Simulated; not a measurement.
**C₂H₇FGeOSi (SMILES O[SiH2][C]([GeH3])=CF): density, localisation and related maps**

Input

```
crystal:
  periodic: [false, false, false]
  atoms:
    - { symbol: O, position_ang: [-2.4295, -1.0143, 0.1257] }
    - { symbol: Si, position_ang: [-0.894, -1.0555, 0.7596] }
    - { symbol: C, position_ang: [0.0708, 0.3872, 0.1378] }
    - { symbol: Ge, position_ang: [1.7573, 0.0517, -0.8952] }
    - { symbol: C, position_ang: [-0.252, 1.6384, 0.4042] }
    - { symbol: F, position_ang: [-1.3644, 1.9382, 1.1558] }
    - { symbol: H, position_ang: [-2.3276, -1.0579, -0.8606] }
    - { symbol: H, position_ang: [-0.2193, -2.2956, 0.3352] }
    - { symbol: H, position_ang: [-0.9532, -0.9933, 2.2707] }
    - { symbol: H, position_ang: [2.9176, 0.642, -0.1443] }
    - { symbol: H, position_ang: [1.8703, -1.4862, -1.0446] }
    - { symbol: H, position_ang: [1.5493, 0.7105, -2.2679] }
    - { symbol: H, position_ang: [0.2953, 2.4999, 0.0384] }
basis:
  gaussian: { orbitals: def2-SVP }
hamiltonian:
  xc: pbe0
  dispersion: d4
relax:
  f_tol: 0.015
  max_steps: 40
output:
  orbitals: {}
```

Launched as:

```sh
dft run input.yaml --threads 2 --pin off --max-ram 3072MiB --backend cpu --events-out ev --progress --plain --runs-dir out
```

The fields are those of the run's last geometry, not of the input's.

Theory: RKS PBE0-D4/def2-SVP.

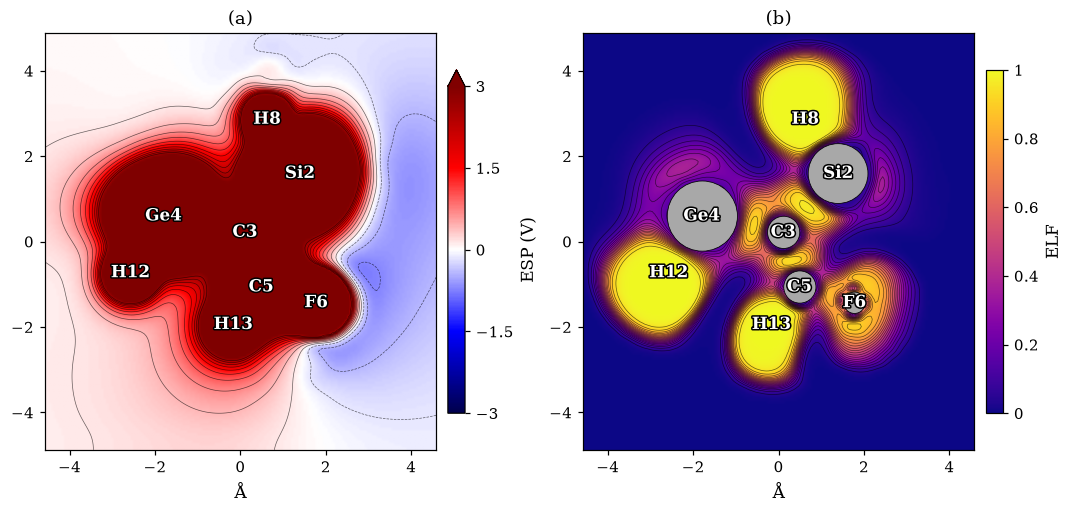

Figure 1. (a) electrostatic potential; (b) electron localisation function on the plane of atoms C3, C5 and H13. Grey discs cover the atomic cores in the ELF map.

What do the fields say about this system?

The plane passes through Si, C, Ge, F and H nuclei.
C–F (1.33 Å): the ELF peaks at about 0.85 between the atoms (a polar covalent bond).
C–C (1.33 Å): the ELF peaks at about 0.95 between the atoms (a short, multiple covalent bond).
C–Si (1.88 Å): the ELF peaks at about 0.95 between the atoms (a covalent bond).
C–Ge (1.94 Å): the ELF peaks at about 0.90 in the valence shell of C, 0.7 Å from its nucleus, and is about 0.65 at the midpoint.
C–H (1.10 Å): the ELF climbs to about 1 towards the hydrogen, as it does in any bond to H (an ordinary covalent bond to hydrogen).
The ELF also peaks beside F6, away from the bonds: lone-pair regions.
In this plane, outside the dense part of the molecule, the potential is most negative (−0.8 V) near F6.

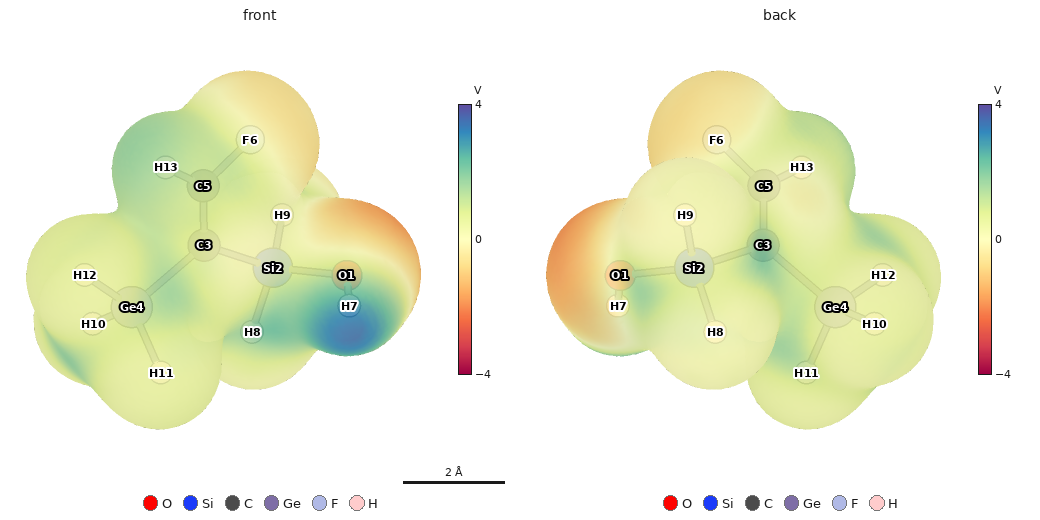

Figure 2. The electrostatic potential painted on the density surface at 0.004 e/bohr³, seen from the front and from behind; red is negative and blue positive.

Where is the surface potential most negative and most positive?

The most negative region (about −1.8 V) lies over O1, the most positive (about +3.3 V) over H7. O1 is a likely acceptor of a hydrogen bond.

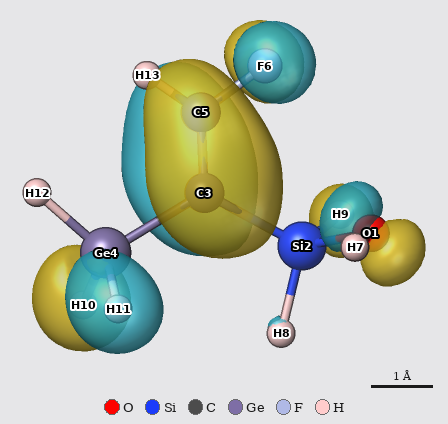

Figure 3. The HOMO at ±0.08 Å⁻³ᐟ² (yellow and cyan are the two phases), seen across its widest extent.

What is the character of this orbital?

By Hirshfeld shares it lies mainly on C3 (about 35 %), C5 (about 25 %), F6 (about 10 %) and Ge4 (about 5 %). Its energy is −7.84 eV.

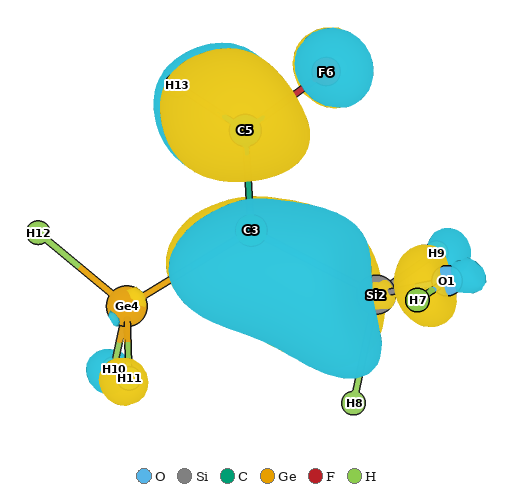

Figure 4. The LUMO at ±0.1 Å⁻³ᐟ² (yellow and cyan are the two phases), seen across its widest extent.

Describe this orbital and give its energy.

Its weight (Hirshfeld) is mainly on C5 (about 35 %), C3 (about 20 %), Si2 (about 15 %) and F6 (about 5 %). Its energy is −0.81 eV.

Timing: the PBE0-D4/def2-SVP relaxation behind this (13 atoms in its input) took 2.1 min on 2 threads of Intel Xeon Platinum 8488C (Sapphire Rapids), with a peak memory of 0.46 GiB. The host was shared, and the program was a development build.
